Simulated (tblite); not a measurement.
**Run report: C3H6BF5Si, frequency calculation**

C3H6BF5Si, SMILES FB(F)CC[SiH2]C(F)(F)F, computed with GFN2-xTB harmonic vibrations, gas phase (tblite 0.8.0).

It belongs to a series of runs on one base structure; here: H on Si replaced by CF3.

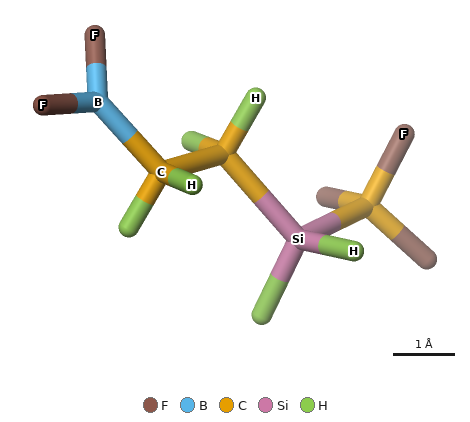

The structure as given in the input (stick view, seen at a tilt). Bond lengths as drawn: B–C 1.58 Å, B–F 1.31 to 1.32 Å, C–C 1.54 Å, C–F 1.35 Å, C–H 1.09 Å, C–Si 1.90 to 1.95 Å and H–Si 1.46 Å.

### Key numbers

- outcome: converged
- total energy: −985.2489 eV
- zero-point energy: 58.1690 kcal/mol
- hardware: 1 CPU thread, shared host
- wall time: 1 s
- peak memory: 0.18 GiB

### The input
```
{"job": {"kind": "ir", "xc": "GFN2-xTB", "basis": "xTB"}, "charge": 0, "multiplicity": 1}
F     -3.036895    -0.371502     1.476370
B     -2.972207    -0.147691     0.182494
F     -4.144762    -0.117824    -0.416068
C     -1.616602     0.069350    -0.602629
C     -0.353716    -0.093499     0.256915
Si     1.242244     0.171158    -0.730271
C      2.691928     0.002025     0.559714
F      2.651590     0.953384     1.515076
F      2.683631    -1.179547     1.209905
F      3.906482     0.102140    -0.015710
H     -1.624512     1.065984    -1.051592
H     -1.580157    -0.621482    -1.448253
H     -0.356042    -1.089616     0.706635
H     -0.403573     0.610472     1.091314
H      1.511880    -0.865187    -1.726702
H      1.393112     1.520781    -1.273839
```

The first line tells a small driver script what to run in tblite; the rest is the geometry in Å.

Launched with:
```bash
OMP_NUM_THREADS=1 python <driver script> task.json out
```

### What the program printed
```
mode    cm-1     km/mol
  1      15.9      0.18
  2      23.0      2.40
  3      47.0      3.43
  4      63.0      0.60
  5      71.0      1.32
  6     122.6      2.85
  7     188.6      1.20
  8     191.1      0.10
  9     227.4      1.43
 10     368.2     20.26
 11     393.7     10.11
 12     402.9     54.42
 13     437.0     64.49
 14     461.1      7.58
 15     462.1      7.43
 16     470.7     15.76
 17     577.0     20.01
 18     655.6     17.66
 19     698.0    133.40
 20     704.1    203.96
 21     747.7    146.05
 22     767.3     59.16
 23     781.3     68.57
 24     827.6      7.96
 25    1025.2    173.10
 26    1026.1    204.68
 27    1051.5     83.98
 28    1068.6     31.18
 29    1142.0    104.21
 30    1189.3      5.69
 31    1237.8      0.96
 32    1253.5    349.60
 33    1288.9    387.09
 34    1333.2    127.67
 35    1450.6     10.38
 36    1457.6      7.51
 37    2288.3    368.44
 38    2293.1    102.92
 39    2954.5      1.15
 40    2965.0     32.94
 41    2975.3      7.58
 42    2985.1     20.44
```

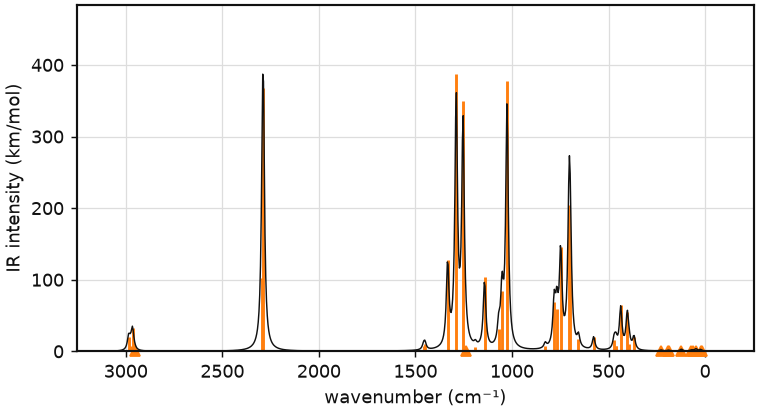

Harmonic infrared spectrum, unscaled: sticks (degenerate modes added up, dark ones marked on the axis) with a Lorentzian envelope of 16 cm⁻¹ full width, scaled to the tallest stick. 42 modes from 16 to 2985 cm⁻¹, none imaginary. The strongest line is at 1289 cm⁻¹ (387 km/mol).

Hardware used: one thread of Arm Neoverse N1. The machine was shared with other jobs.
